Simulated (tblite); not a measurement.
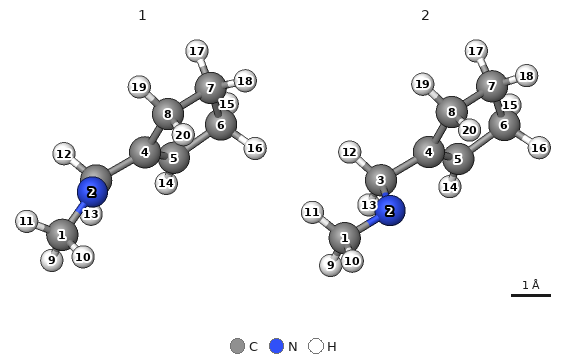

Two geometries of C7H12N (multiplicity 2), drawn at one scale. One is the start of a relaxation, the other its converged end. A ball-and-stick model, seen from a free direction.

Theory: GFN2-xTB geometry optimisation, gas phase (tblite). 

Which one is relaxed?

Answer. Structure 1 is the relaxed one. The atom that moves furthest after the best rigid fit is N2 (0.62 Å). Largest moves by element: N 0.62 Å, H 0.45 Å, C 0.10 Å. Some distances before and after: N2–C3 1.452 → 1.406 Å, C1–N2 1.441 → 1.405 Å, C4–C5 1.342 → 1.325 Å, C3–C4 1.483 → 1.498 Å. Among the angles between lasting bonds that change: C1–N2–C3 112.6° → 117.3°, N2–C3–H12 111.6° → 107.2°, H9–C1–H10 106.1° → 109.7°. Groups turn about C1–N2 by about 45°, N2–C3 by about 30°, C3–C4 by about 25°. Over 75 geometry steps the energy falls by 0.153 eV.

Timing: the GFN2-xTB geometry optimisation behind this (20 atoms in its input) needed 0.38 s of wall time on one thread of Arm Neoverse V2, with a peak memory of 0.18 GiB. The host was shared with other jobs.
